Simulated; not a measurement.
Consider Ca(110).

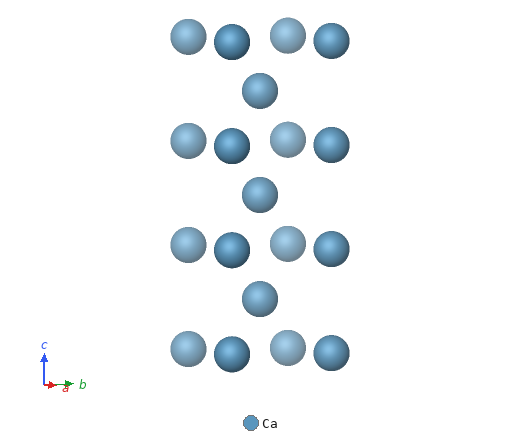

The structure (calcium blue). Some periodic images of atoms are drawn too.

The cell holds 7 atoms: 7 Ca. Cell: a = 5.580 Å, b = 3.946 Å, c = 29.837 Å, α = 90.0°, β = 90.0°, γ = 90.0°. Vacuum lies along c.

```xyz
7
Lattice="5.5800 0.0000 0.0000 0.0000 3.9457 0.0000 0.0000 0.0000 29.8370" Properties=species:S:1:pos:R:3
Ca    0.0000    0.0000    9.0000
Ca    2.7900    1.9728   10.9728
Ca    0.0000    0.0000   12.9457
Ca    2.7900    1.9728   14.9185
Ca    0.0000    0.0000   16.8913
Ca    2.7900    1.9728   18.8641
Ca    0.0000    0.0000   20.8370
```

Computed with an electronic-structure code: plane-wave DFT, PBE, built-in PAW. Settings: metal Ca, face 110, setting PBE, built-in PAW (420 eV).

Running mean over 1.973 Å of the planar mean; the ramp of the sawtooth is left out.

Question: Predict the electron's electrostatic potential energy less the Fermi level against z.

In the vacuum the potential turns flat, and its height over the Fermi level, 2.80 eV, is the work function of the face beside that plateau.

The electron's electrostatic potential energy less the Fermi level by z:

| z (Å) | electron's electrostatic potential energy less the Fermi level (eV) |
| --- | --- |
| 4 | 2.80 |
| 5 | 2.78 |
| 6 | 2.68 |
| 7 | 2.14 |
| 8 | -0.377 |
| 9 | -2.77 |
| 10 | -2.93 |
| 11 | -2.79 |
| 12 | -2.79 |
| 13 | -2.82 |
| 14 | -2.82 |
| 15 | -2.81 |
| 16 | -2.82 |
| 17 | -2.82 |
| 18 | -2.79 |
| 19 | -2.81 |
| 20 | -2.95 |
| 21 | -2.61 |
| 22 | 0.220 |
| 23 | 2.30 |
| 24 | 2.71 |
| 25 | 2.79 |
| 26 | 2.80 |

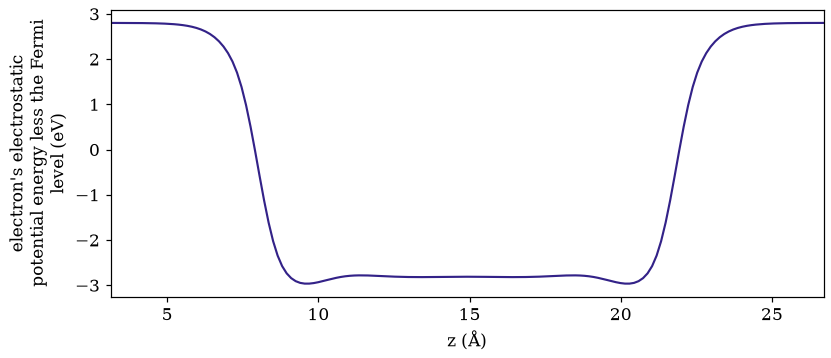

Electron's electrostatic potential energy less the Fermi level against z.

Measured cost of this study's runs, whether or not they are used above (Ca, 7 atoms, k-mesh 8×10×1), all on 2 threads of Arm Neoverse N1, shared host:

| run | level | cutoff | wall time |
| --- | --- | --- | --- |
| SCF | PBE | 420 eV | 2.4 min |
| SCF | LDA | 420 eV | 2.4 min |
| SCF | PBEsol | 420 eV | 2.4 min |
| SCF | RPBE | 420 eV | 2.4 min |
| SCF | r2SCAN | 500 eV | 5.7 min |
| SCF | PBE | 870 eV | 7.5 min |
| SCF | PBE | 925.2 eV | 8.3 min |
| SCF | LDA | 979.6 eV | 9.2 min |
| relaxation of atoms | PBE | 420 eV | 5.2 min |

[Logs are printed without paths, hosts, clocks, repeated set-up lines and the standing remarks that a program may print on its own settings, such as how far it seeks lower states.]

[Hosts, paths, dates, database ids (printed as entryN), source tags and the programs' standing remarks are cut or masked in the printed files.]

[Maps of the electrostatic potential energy from the program leave out the sawtooth potential of an applied field or a dipole correction, so their vacuum need not be flat; planar profiles and work functions include it.]
